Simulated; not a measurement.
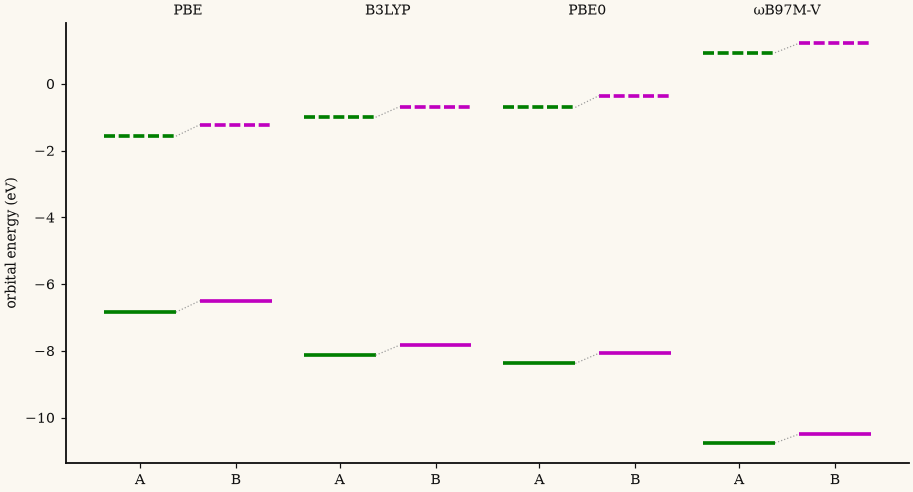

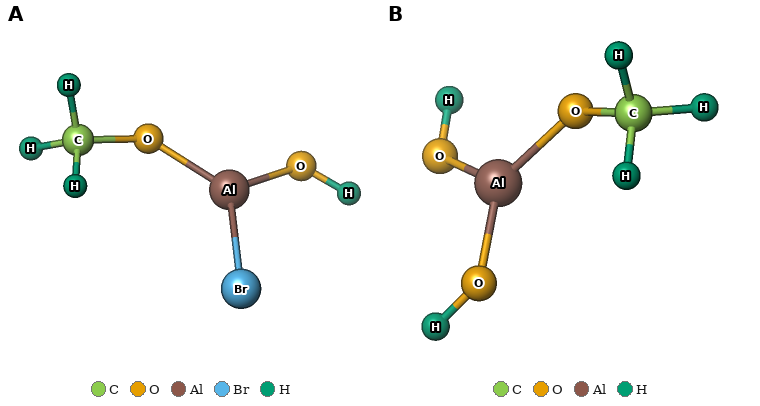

One change: A, CH₄AlBrO₂ (SMILES C[O][Al]([OH])[Br]), becomes B, CH₅AlO₃ (SMILES C[O][Al]([OH])[OH]). Br on Al is replaced by OH. HOMO (solid) and LUMO (dashed) computed in def2-TZVPP at PBE0-D4/def2-TZVP geometries, both minima by their frequencies, gas phase. Empty levels above zero depend strongly on the basis.

What does the change do to HOMO and LUMO?

PBE: the HOMO rises by 0.34 eV, the LUMO rises by 0.34 eV, and the separation goes from 5.27 to 5.27 eV. B3LYP: the HOMO rises by 0.30 eV, the LUMO rises by 0.32 eV, and the separation goes from 7.13 to 7.15 eV. PBE0: the HOMO rises by 0.31 eV, the LUMO rises by 0.36 eV, and the separation goes from 7.67 to 7.72 eV. ωB97M-V: the HOMO rises by 0.26 eV, the LUMO rises by 0.28 eV, and the separation goes from 11.69 to 11.71 eV.

Do the functionals agree on the effect?

They agree on the direction for both levels; the HOMO shift lies between 0.26 and 0.34 eV and the LUMO shift between 0.28 and 0.36 eV, while the separations themselves differ by up to 6.4 eV between functionals.

Caveats: one conformer of each flexible molecule.
